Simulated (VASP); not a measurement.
# BP (F-43m) under a change of volume, part 2 of 2

How do the elastic response and the band edges of BP follow a change of volume?

VASP 6.6.1, plane waves and PAW; the level of theory is named at each step.

So far: The starting structure; Relax the crystal, LDA; Relax at fixed volume, LDA; Band edges, TB-mBJ with spin-orbit coupling.

### Step 5. Band edges, r2SCAN with spin-orbit coupling

Short lines in KPOINTS_OPT sample the zone centre along and across the axis, for masses, and the other valleys.

Level: r2SCAN, spin-orbit coupling; plane waves and PAW (B, P).

INCAR reads:

```
SYSTEM = BP
PREC = Accurate
ENCUT = 480
EDIFF = 1E-06
NELM = 100
ISMEAR = 0
SIGMA = 0.02
LREAL = .FALSE.
ALGO = Normal
METAGGA = R2SCAN
LASPH = .TRUE.
LNONCOLLINEAR = .TRUE.
MAGMOM = 0 0 0 0 0 0
NBANDS = 18
GGA_COMPAT = .FALSE.
LSORBIT = .TRUE.
LWAVE = .FALSE.
LCHARG = .FALSE.
KPAR = 3
```

POSCAR reads:

```
BP
1.0
    0.0000000000      2.2221242731      2.2221242731
    2.2221242731      0.0000000000      2.2221242731
    2.2221242731      2.2221242731      0.0000000000
B P
1 1
Direct
    0.0000000000      0.0000000000      0.0000000000
    0.2500000000      0.2500000000      0.2500000000
```

KPOINTS reads:

```
Automatic mesh
0
Gamma
9 9 9
0 0 0
```

KPOINTS_OPT reads:

```
Line mode
6
Line-mode
Reciprocal
  0.00000000   0.00000000   0.00000000
  0.01768310   0.01768310   0.00000000

  0.00000000   0.00000000   0.00000000
 -0.00000000  -0.01768310  -0.01768310

  0.31000000   0.31000000   0.00000000
  0.50000000   0.50000000   0.00000000

  0.00000000   0.31000000   0.31000000
  0.00000000   0.50000000   0.50000000

  0.45000000   0.45000000   0.45000000
  0.50000000   0.50000000   0.50000000

  0.45000000   0.00000000   0.00000000
  0.50000000   0.00000000   0.00000000

  0.42500000   0.42500000   0.00000000
  0.42500000   0.44268310   0.01768310

  0.50000000   0.50000000   0.50000000
  0.48749616   0.51250384   0.50000000
```

The projector-augmented-wave data sets are B and P (LDA family, release 64).

Command:

```sh
$ mpirun -np 3 vasp_ncl
```

What it wrote:

```text
[banner, memory and clock lines left out]
running    3 mpi-ranks, on    1 nodes
[...]
[... a notice as in an earlier step ...]

 LDA part: xc-table for (None), standard interpolation
 POSCAR, INCAR and KPOINTS ok, starting setup
[...]
entering main loop
       N       E                     dE             d eps       ncg     rms          rms(c)
DAV:   1    -0.328871449068E+02   -0.32887E+02   -0.34419E+03  1980   0.776E+02
DAV:   2    -0.598150777178E+02   -0.26928E+02   -0.24769E+02  2792   0.148E+02
DAV:   3    -0.608608041807E+02   -0.10457E+01   -0.10360E+01  2488   0.248E+01
DAV:   4    -0.608669870349E+02   -0.61829E-02   -0.61797E-02  2482   0.230E+00
[...]
DAV:  10    -0.588884491237E+02   -0.96872E-04   -0.27104E-05  2324   0.576E-02    0.606E-02
DAV:  11    -0.588884749314E+02   -0.25808E-04   -0.22692E-05  2252   0.472E-02    0.175E-02
DAV:  12    -0.588884758814E+02   -0.95005E-06   -0.16968E-06  2386   0.160E-02
   1 F= -.58888476E+02 E0= -.58888476E+02  d E =-.310106E-13  mag=     0.0000    -0.0000    -0.0000
 Start KPOINTS_OPT (optional k-point list driver)
k-point batch [1-48\48]
       N       E                     dE             ncg
DAV:   1     0.226606132754E+04   -0.83494E+04     1728
DAV:   2     0.834619385011E+03   -0.14314E+04     2404
DAV:   3     0.780968531309E+03   -0.53651E+02     2208
DAV:   4     0.780609167064E+03   -0.35936E+00     2170
DAV:   5     0.780604917580E+03   -0.42495E-02     2176
DAV:   6     0.780604841862E+03   -0.75719E-04     2250
DAV:   7     0.780604840246E+03   -0.16154E-05     1914
DAV:   8     0.780604840188E+03   -0.58327E-07     1438
```

The job ended after 63 s (3 MPI ranks of Intel Xeon 6975P-C (Granite Rapids), shared host; peak memory 0.68 GiB; 2.5 min of CPU time).

Parts of OUTCAR (step 5):

```text
  Total        1.3606973      1.3606973      1.3606973      0.0000000      0.0000000      0.0000000
  in kB       99.3429586     99.3429586     99.3429586      0.0000000      0.0000000      0.0000000
  external PRESSURE =      99.3429586 kB  Pullay stress =       0.0000000 kB

 POSITION                                       TOTAL-FORCE (eV/Angst)
 -----------------------------------------------------------------------------------
      0.00000      0.00000      0.00000         0.000000      0.000000      0.000000
      1.11106      1.11106      1.11106        -0.000000     -0.000000     -0.000000
 -----------------------------------------------------------------------------------
    total drift:                                0.000000      0.000000      0.000000

  FREE ENERGIE OF THE ION-ELECTRON SYSTEM (eV)
  ---------------------------------------------------
  free  energy   TOTEN  =       -58.8884758814 eV

  energy  without entropy=      -58.8884758814  energy(sigma->0) =      -58.88847588

[... 2 parts as in an earlier step ...]

[... 1 further part left out ...]
[key lines of the parts left out:]
E-fermi :   8.4072
```

Read from the output:

- energy(sigma→0) of the program: -58.8885 eV
- stress, compression positive: xx, yy, zz 9.93, 9.93, 9.93 GPa

The run ends at a pressure of 9.93 GPa.

### Step 6. The table

Runs beyond LDA use the data sets made with LDA; this shifts their levels slightly, and their total energies have another zero (at TB-mBJ, which has no energy functional, they mean nothing).

The other members went through these steps as far as the tables show, with the same cutoff and, step by step, the same mesh; 25 runs are not shown. The session took 0.77 core hours (wall time by ranks) on a shared machine.

```tsv
volume over the relaxed volume	volume (Å³/atom)	pressure (GPa)	energy above the unstrained row (meV/atom)	gap on the mesh, LDA (eV)
0.940	10.633	12.185	24.834	1.079
0.955	10.803	8.806	13.675	1.105
0.970	10.973	5.661	5.978	1.129
0.985	11.142	2.732	1.489	1.153
1	11.312	0.005	0.000	1.176
1.015	11.482	-2.535	1.290	1.198
1.030	11.651	-4.899	5.190	1.220
1.045	11.821	-7.102	11.494	1.241
1.060	11.991	-9.151	20.051	1.261
```

A cubic of the pressure in ln(V/V₀) through all rows has the slope −B at V₀: B = 175 GPa, and its curvature gives B′ = 3.8.

Band edges at TB-mBJ with spin-orbit coupling, counted from the valence-band top at Γ, spin-orbit pairs averaged, with one row partly withheld:

```tsv
volume over the relaxed volume	gap (eV)	conduction band at Γ (eV)	Δ or X valley along z (eV)	L valley along [111] (eV)	second valence level below the top (eV)	third valence level below the top (eV)
0.940	1.915	4.389	1.915	5.104	0.000	0.041
0.955	?	4.359	?	5.008	0.000	0.041
0.970	1.967	4.332	1.967	4.913	0.000	0.041
0.985	1.992	4.305	1.992	4.822	0.000	0.041
1	2.016	4.280	2.015	4.733	0.000	0.042
1.015	2.039	4.256	2.038	4.646	0.000	0.042
1.030	2.062	4.233	2.059	4.561	0.000	0.042
1.045	2.084	4.212	2.080	4.477	0.000	0.042
1.060	2.105	4.191	2.100	4.396	0.000	0.042
```

Band edges at r2SCAN with spin-orbit coupling, counted from the valence-band top at Γ, spin-orbit pairs averaged:

```tsv
volume over the relaxed volume	gap (eV)	conduction band at Γ (eV)	Δ or X valley along z (eV)	L valley along [111] (eV)	second valence level below the top (eV)	third valence level below the top (eV)
0.940	1.284	3.765	1.283	4.718	0.000	0.039
0.955	1.309	3.734	1.309	4.613	0.000	0.040
0.970	1.333	3.705	1.333	4.511	0.000	0.040
0.985	1.357	3.678	1.357	4.411	0.000	0.040
1	1.380	3.652	1.380	4.313	0.000	0.041
1.015	1.402	3.628	1.401	4.218	0.000	0.041
1.030	1.424	3.605	1.423	4.126	0.000	0.041
1.045	1.445	3.584	1.443	4.035	0.000	0.042
1.060	1.465	3.563	1.462	3.947	0.000	0.042
```

### Step 7. Working out the slope

The quantity to fit is the Δ or X valley above the valence top at TB-mBJ with spin-orbit coupling: 1.915, 1.967, 1.992, 2.015, 2.038, 2.059, 2.080, 2.100 eV in the rows shown.

A least-squares parabola through the 8 rows shown, with u the logarithm of the volume ratio: E = − 1.372 u² + 1.538 u + 2.015 (eV), r.m.s. residual 1.1e-4 eV.

At u = -0.04604 this predicts 1.9416 eV.

### Step 8. Checking the prediction

The calculation gives 1.9417 eV, so the prediction is 0.0001 eV too low.

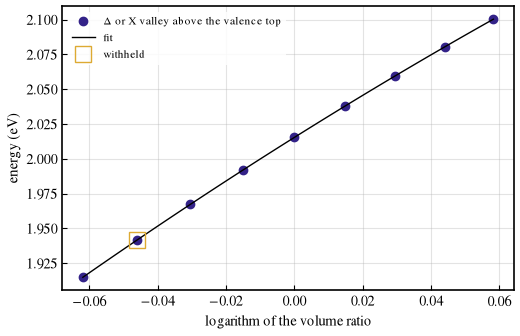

The rows, the fit and the withheld row.

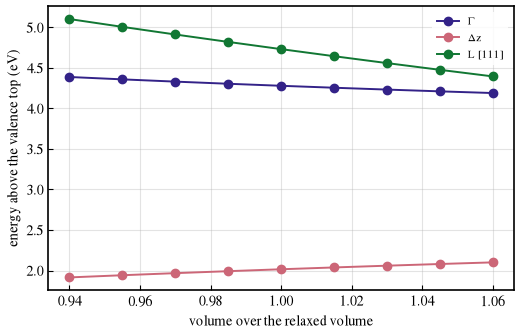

Conduction valleys at TB-mBJ with spin-orbit coupling.

### Step 9. Outcome

| Property | Result |
| --- | --- |
| bulk modulus | 175 GPa |
| gap of the unstrained cell, TB-mBJ with spin-orbit coupling | 2.02 eV |
| gap of the unstrained cell, r2SCAN with spin-orbit coupling | 1.38 eV |
| dE/d ln V of the Δ or X valley above the valence top, TB-mBJ with spin-orbit coupling | 1.54 eV |
| error of the predicted row | -0.1 meV |

In words: At TB-mBJ with spin-orbit coupling the lowest conduction valley is Δ or X throughout, and the gap runs between 1.92 and 2.11 eV. At r2SCAN with spin-orbit coupling the lowest conduction valley is Δ or X throughout, and the gap runs between 1.28 and 1.47 eV. Hole masses are left out throughout, since the top bands are degenerate or cross in many series; of conduction masses, those of the Γ, L and (for Si and Ge under (001) strain) Δ valleys are kept where they change by under an eighth between rows. TB-mBJ is a potential fitted for gaps; it has no energy functional, so its total energies and forces mean nothing, and its bands tend to come out too narrow. r2SCAN opens gaps somewhat over GGA but leaves them below measured values as a rule. Δ or X levels are the lowest on their line, refined by a parabola unless they lie at X; the gap is read from all points sampled and can differ from the lowest valley by some meV, or by tens of meV where strain moves the valence top off Γ. Temperature, zero-point motion and excitons are left out.

[Lines on the potential files, build, host, timing and source positions are cut from VASP's logs without a mark.]

[Logs are printed without paths, hosts, clocks, repeated set-up lines and the standing remarks that a program may print on its own settings, such as how far it seeks lower states.]

[Hosts, paths, dates, database ids (printed as entryN), source tags and the programs' standing remarks are cut or masked in the printed files.]

[In band tables of VASP the shares of atoms and orbitals are scaled to a sum of 1 inside the atoms' spheres.]
